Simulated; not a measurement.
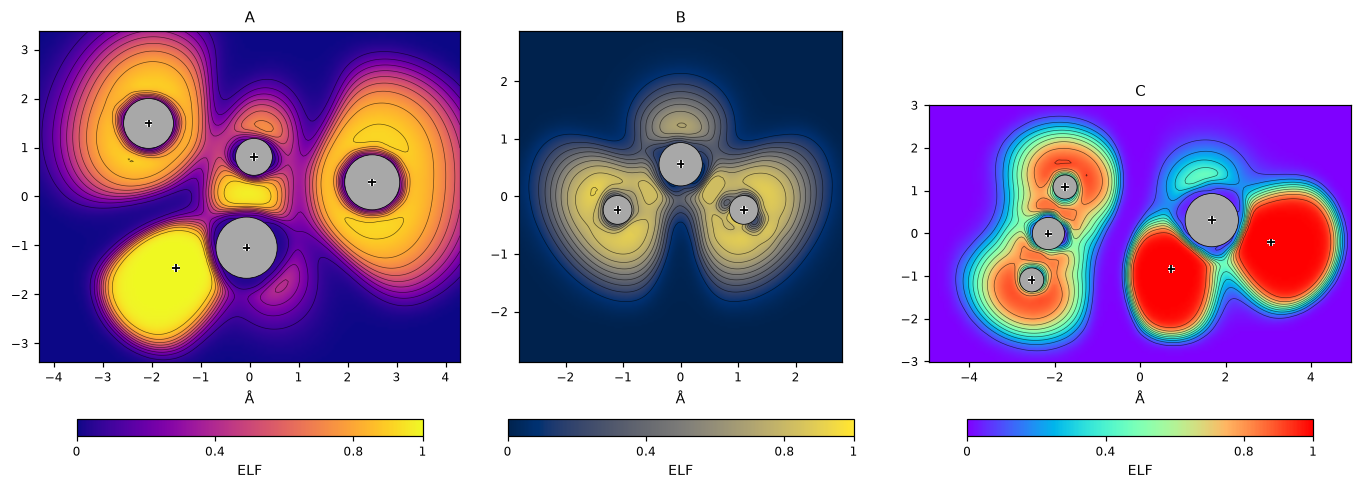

The ELF of 3 systems, each on a plane through atoms (crosses mark nuclei in the plane; grey discs cover the cores).

Computed with an electronic-structure code, RKS PBE0-D4/def2-TZVPPD.

System 1: CO$_{2}$···SiH$_{4}$ (SMILES O=C=O.[SiH4]), the plane of atoms H7, Si4 and H8. Geometry: PBE0-D4/def2-TZVP.

```xyz
8

O    -0.3733   -1.2705   -2.7615
C    -0.2958   -0.1846   -2.3723
O    -0.2184    0.9031   -1.9846
Si    0.1777    0.1153    1.4245
H    -0.9971    1.0195    1.3660
H     1.4031    0.8542    1.0320
H    -0.0299   -1.0243    0.4924
H     0.3337   -0.4127    2.8033
```

System 2: Cl···CH$_{5}$Si···HS (charge −1), the plane of atoms C2, Si3 and H9. A transition-state structure; geometry: PBE0-D4/def2-TZVPD.

```xyz
10

Cl   -1.1341   -1.8049   -1.8500
C    -0.7861   -0.3403   -0.1668
Si    0.9418    0.2673   -0.4920
S    -0.6270    1.2176    1.7444
H    -1.6441    0.2352   -0.4719
H    -0.9897   -1.1106    0.5575
H     0.9814    1.7256   -0.7875
H     1.8877   -0.0809    0.6044
H     1.5184   -0.3870   -1.7127
H    -0.1482    0.2778    2.5746
```

System 3: H$_{2}$S···CH$_{2}$F$_{2}$ (SMILES S.FCF), the plane of atoms F4, C5 and F6. Geometry: PBE0-D4/def2-TZVP.

```xyz
8

S    -0.5818   -0.1252   -2.3534
H    -0.3986   -1.2410   -1.6301
H     0.6028    0.3745   -1.9681
F     1.1757    0.7251    0.7134
C     0.0174    0.2412    1.2217
F     0.0298   -1.1071    1.0952
H    -0.0304    0.4926    2.2842
H    -0.8148    0.6398    0.6371
```

Match each panel to its system.

Panel A is system 2, Cl···CH$_{5}$Si···HS: the plane holds Cl, C, Si, S and H. C2···Cl1 (2.26 Å): the ELF peaks at about 0.80 in the valence shell of Cl, 0.8 Å from its nucleus, and is about 0.60 at the midpoint. Panel B is system 3, H$_{2}$S···CH$_{2}$F$_{2}$: the plane holds F and C. C–F (1.35 Å): the ELF peaks at about 0.85 between the atoms: a shared but strongly polarised pair. Panel C is system 1, CO$_{2}$···SiH$_{4}$: the plane holds O, C, Si and H. Si4···O3 (3.52 Å): the ELF dips to about 0 between them: a non-bonded, intermolecular contact.

Time and hardware: 3 timed runs behind this (PBE0-D4/def2-TZVPPD; inputs of 8 to 10 atoms) needed 1.8 to 2.7 s of wall time each, on 4 to 8 threads of Arm Neoverse V1 or Arm Neoverse V2. Launch command of the longest: `dft run in.yaml --threads 8 --pin off --events-out ev --progress --plain --max-ram 19148MiB`. The hosts were shared, so the times are rough. The program was a development build.
